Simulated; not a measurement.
# AlFH5NO2: reaction (ligand exchange), part 4 of 4

Aim: the minimum-energy path and barrier of the reaction (ligand exchange). The ends are relaxed first, then joined by a nudged elastic band. Meant to form: Al1–F9, H10–N2; to break: Al1–N2, H10–F9. The start is a guess near the saddle point, from which both ends are pulled out.

RKS CAM-B3LYP/def2-SVP.

## (14) Frames and traces

One step in 8; energies are changes from step 0:

```csv
time (fs),T (K),potential energy change (meV/atom),total energy change (meV/atom),Al1–F9 (Å),H10–N2 (Å)
0.0,300,0.0,0.00,1.68,1.02
4.0,269,3.2,0.01,1.67,1.02
8.0,156,15.2,0.31,1.67,1.03
12.0,94,21.8,0.44,1.67,1.01
16.0,80,23.2,0.40,1.67,1.03
20.0,172,13.4,0.17,1.68,1.03
24.0,204,10.1,0.17,1.68,1.01
28.0,213,9.1,0.14,1.69,1.05
32.0,168,13.8,0.20,1.69,0.99
36.0,72,24.0,0.43,1.69,1.05
40.0,66,24.7,0.47,1.69,1.01
44.0,90,22.0,0.36,1.69,1.02
48.0,158,14.8,0.17,1.68,1.05
52.0,179,12.7,0.20,1.68,0.99
56.0,132,17.7,0.34,1.68,1.07
60.0,122,18.8,0.37,1.68,0.98
64.0,100,21.1,0.40,1.68,1.06
68.0,143,16.6,0.28,1.69,1.03
72.0,173,13.4,0.19,1.69,1.01
76.0,156,15.0,0.20,1.68,1.08
80.0,137,17.1,0.30,1.68,0.96
84.0,110,20.0,0.36,1.69,1.09
88.0,145,16.3,0.26,1.69,0.98
92.0,182,12.4,0.21,1.69,1.05
96.0,213,9.1,0.11,1.69,1.04
100.0,214,8.9,0.07,1.69,0.99
```

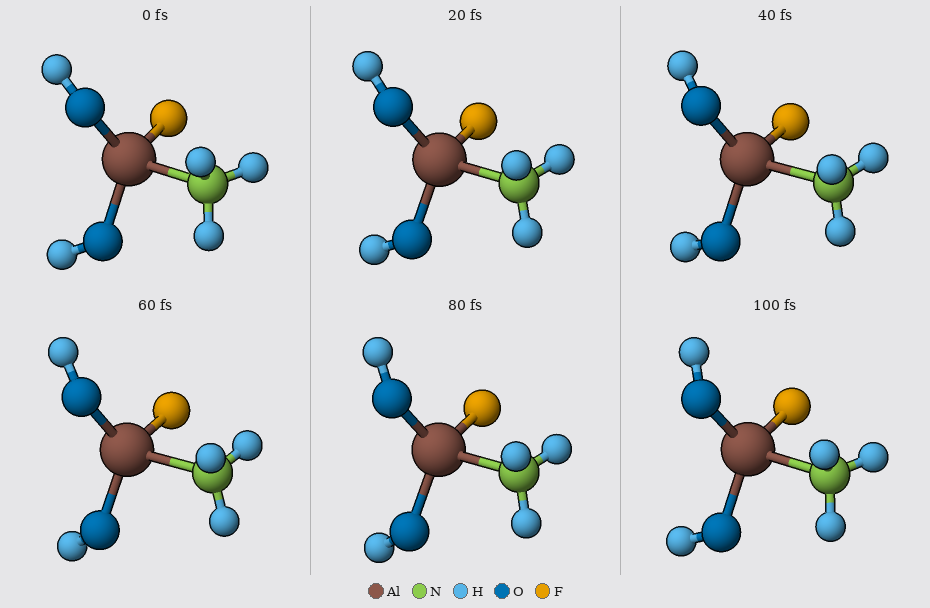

The system at six times, viewed from a chosen angle. Sticks join atoms within a bonding distance in each frame.

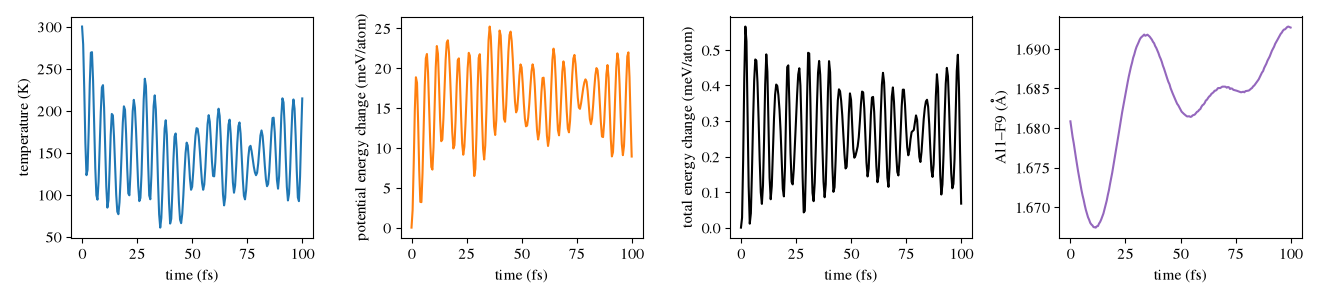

Time series of the run, each on its own scale.

The last frame stands with the bonds that both ends share.

## (15) A trajectory let go at the top

It starts at the highest inner image of the first converged band: 200 steps of 0.5 fs at constant energy, with velocities drawn for 100 K.

Input file input.yaml:

```yaml
crystal:
  periodic: [false, false, false]
  atoms:
    - { symbol: Al, position_ang: [-0.089084, 0.344302, 0.065716] }
    - { symbol: "N", position_ang: [-0.002352, 0.259311, 2.054337] }
    - { symbol: H, position_ang: [-0.763158, -0.335997, 2.387278] }
    - { symbol: H, position_ang: [0.894854, -0.151906, 2.319329] }
    - { symbol: O, position_ang: [1.475755, -0.299342, -0.217344] }
    - { symbol: H, position_ang: [1.84453, -0.538037, -1.068463] }
    - { symbol: O, position_ang: [-1.49626, -0.606313, -0.184622] }
    - { symbol: H, position_ang: [-2.123947, -0.511051, -0.901869] }
    - { symbol: F, position_ang: [-0.278273, 1.99456, -0.191112] }
    - { symbol: H, position_ang: [-0.088864, 1.182372, 2.482549] }
basis:
  gaussian: { orbitals: def2-SVP }
hamiltonian:
  xc: cam_b3lyp
md:
  timestep: 0.5
  n_steps: 200
  ensemble: nve
  temperature: 100.0
  initial_velocities: maxwell_boltzmann
  seed: 9146
```

Started as:

```sh
dft run input.yaml --threads 4 --pin off --max-ram 5120MiB --backend cpu --events-out ev --progress --plain --runs-dir out
```

The log of the run, cut to the lines that bear on the results:

```text
Warning: RAYON_NUM_THREADS=4 ignored (pool sized by the plan → 4); use --threads N
[...]
Functional definition: CAM-B3LYP
[...]
1006 factors; integrals over basis functions are off by at most 4.0e-4 eV
316 factors; integrals over basis functions are off by at most 1.1e-6 eV
[...]
mean field -14974.68490121 eV, -550.3095199135 hartree, gradient 1.2e-5 eV, S^2 0.000000; 0 other end points of the search recorded, 0 dependent functions left out
[...]
md step    96: t =    48.00 fs  T =    35.9 K  F+E_penalty+E_count = -14974.61833285 eV  E_kin = 0.037123 eV  conserved = -14974.58121003 eV  (23 SCF iters)
md step    97: t =    48.50 fs  T =    37.2 K  F+E_penalty+E_count = -14974.61969481 eV  E_kin = 0.038487 eV  conserved = -14974.58120816 eV  (23 SCF iters)
md step    98: t =    49.00 fs  T =    39.6 K  F+E_penalty+E_count = -14974.62221779 eV  E_kin = 0.040987 eV  conserved = -14974.58123113 eV  (23 SCF iters)
```

## (16) More of the same log: dynamics from the highest image of the converged band

Output, continued, cut to the lines that bear on the results:

```text
md step    99: t =    49.50 fs  T =    42.8 K  F+E_penalty+E_count = -14974.62554952 eV  E_kin = 0.044285 eV  conserved = -14974.58126412 eV  (23 SCF iters)
[...]
md step   124: t =    62.00 fs  T =    42.0 K  F+E_penalty+E_count = -14974.62479156 eV  E_kin = 0.043474 eV  conserved = -14974.58131730 eV  (25 SCF iters)
[...]
Atom 6 at    -1.469221    -0.629585    -0.279107 Å, force    -0.519691    -0.225816    -0.105614 eV/Å
Atom 7 at    -2.246130    -0.258099    -0.697693 Å, force    -0.145300    -0.056531    -0.060866 eV/Å
Atom 8 at    -0.290066     2.007506    -0.182133 Å, force    -0.057726    -0.348385     0.061422 eV/Å
Atom 9 at     0.015444     1.201013     2.500551 Å, force     0.138484    -0.231552    -0.129358 eV/Å
Dipole moment:     0.006794    -0.186645     0.814017 e Å
```

Run time: 6.7 min. Hardware: 4 threads of Arm Neoverse N1, shared host; peak memory 0.24 GiB.

## (17) Frames and traces

One step in 15; energies are changes from step 0:

```csv
time (fs),T (K),potential energy change (meV/atom),total energy change (meV/atom),Al1–F9 (Å),H10–N2 (Å)
0.0,100,0.0,0.00,1.68,1.02
7.5,45,5.7,0.03,1.67,1.02
15.0,47,5.5,0.02,1.67,1.02
22.5,69,3.3,0.02,1.69,1.03
30.0,63,3.9,0.02,1.69,1.02
37.5,39,6.3,0.01,1.68,1.01
45.0,35,6.8,0.02,1.66,1.02
52.5,62,3.9,0.02,1.67,1.03
60.0,52,4.9,0.03,1.69,1.03
67.5,28,7.4,0.02,1.70,1.02
75.0,56,4.6,0.02,1.68,1.01
82.5,64,3.7,0.02,1.66,1.02
90.0,42,6.0,0.03,1.67,1.03
97.5,44,5.9,0.03,1.69,1.03
100.0,50,5.1,0.01,1.69,1.03
```

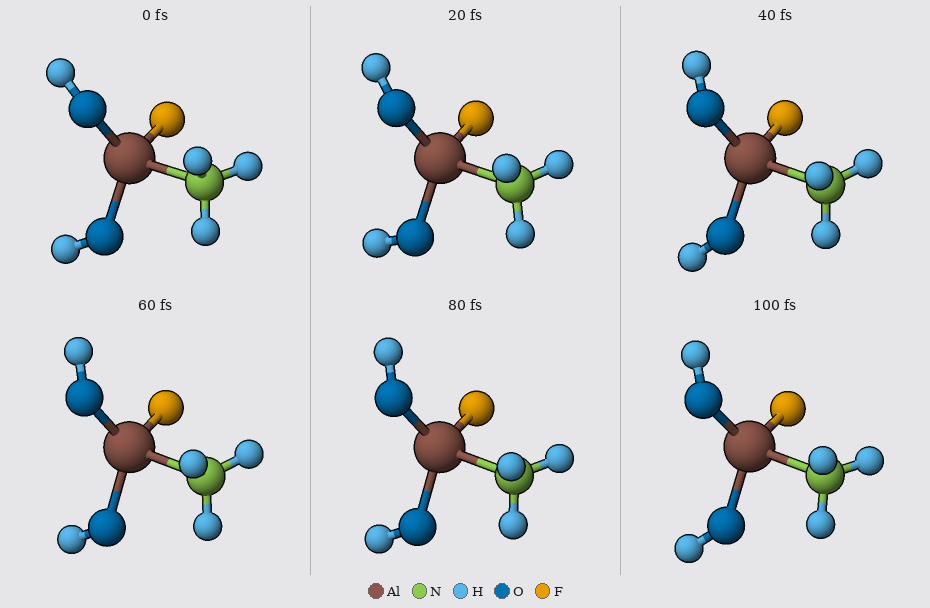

The system at six times, viewed from a chosen angle. Sticks join atoms within a bonding distance in each frame.

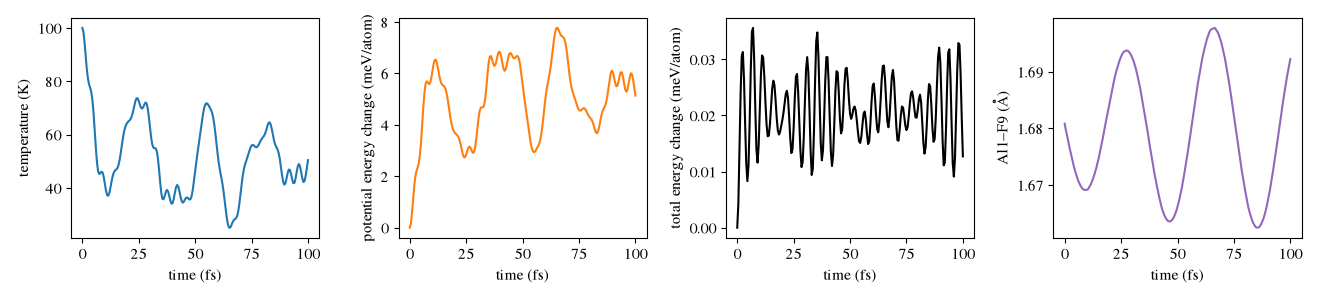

Time series of the run, each on its own scale.

The last frame stands with the bonds that both ends share.

## (18) What came out

The summary covers parts 1 to 4.

```
                         quantity                                          value
                            end A                       17 moves, 2.331 eV lower
                            end B                       13 moves, 1.239 eV lower
                 barrier forwards                                       0.002 eV
                barrier backwards                                       0.002 eV
     second end relative to first                                      +0.001 eV
                    highest image                          4 of 0 to 8, climbing
                  band iterations                                             40
       imaginary modes at the top                              none over 30 cm⁻¹
trajectory at 300 K, after 100 fs  with the bonds that both ends share, at 214 K
trajectory at 100 K, after 100 fs   with the bonds that both ends share, at 50 K
```

**Reading.** The barrier from the first end is 0.002 eV, 0.1 times kT at 300 K. The two ends lie within 1 meV of each other. Both sides of the top are under 10 meV high, within the band's own error, so no barrier is resolved. The program warns about the band near its top, so the barrier is in doubt. By distance both ends have the same bonds, so the band makes and breaks none: its barrier isn't that of the reaction aimed at. With no imaginary mode over 30 cm⁻¹ the top is not a saddle at this precision. Zero-point energy and entropy are left out.
